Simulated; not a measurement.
```yaml
crystal:
  periodic: [false, false, false]
  atoms:
    - {symbol: O, position_ang: [-1.905988, -1.065188, -0.509284]}
    - {symbol: Cu, position_ang: [-0.338987, -0.373847, -0.044203]}
    - {symbol: O, position_ang: [1.405595, 0.257242, 0.517167]}
    - {symbol: H, position_ang: [-2.451492, -0.408684, -0.947932]}
    - {symbol: H, position_ang: [1.964549, 0.544717, -0.211785]}
    - {symbol: H, position_ang: [1.368422, 0.981760, 1.149839]}
basis:
  gaussian: {orbitals: def2-TZVPP}
hamiltonian: {xc: {name: wB97M-V}}
```

Work out the structure from the coordinates.

Formula CuH3O2. SMILES: `[OH][Cu-][OH2+]`. Coordination: 1 O bent; 1 Cu linear; 1 O trigonal pyramidal.

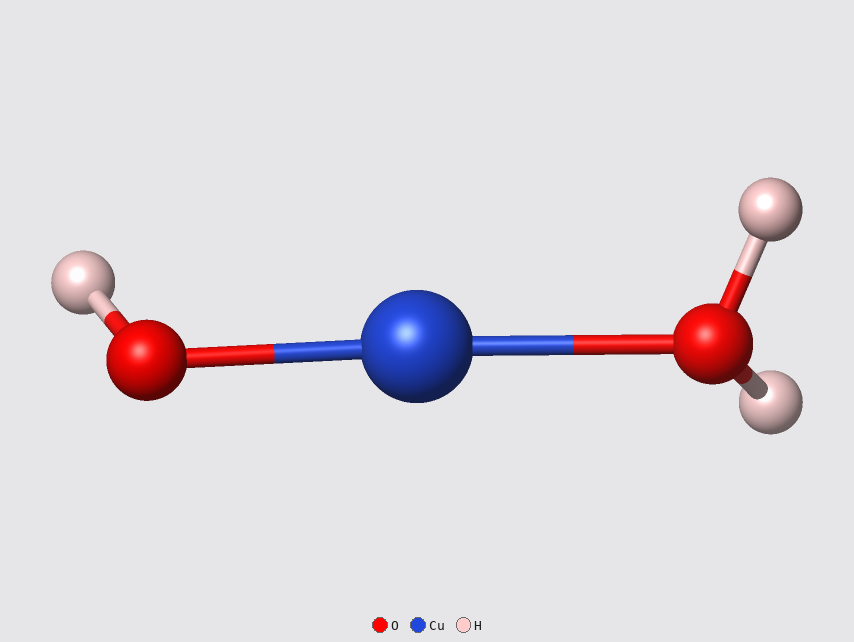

Simulated data, not a measurement (program: the program).

The wB97M-V/def2-TZVPP run behind this (6 atoms in its input) took 4.6 s (wall time) on 4 threads (processor not recorded). The program was a development build.
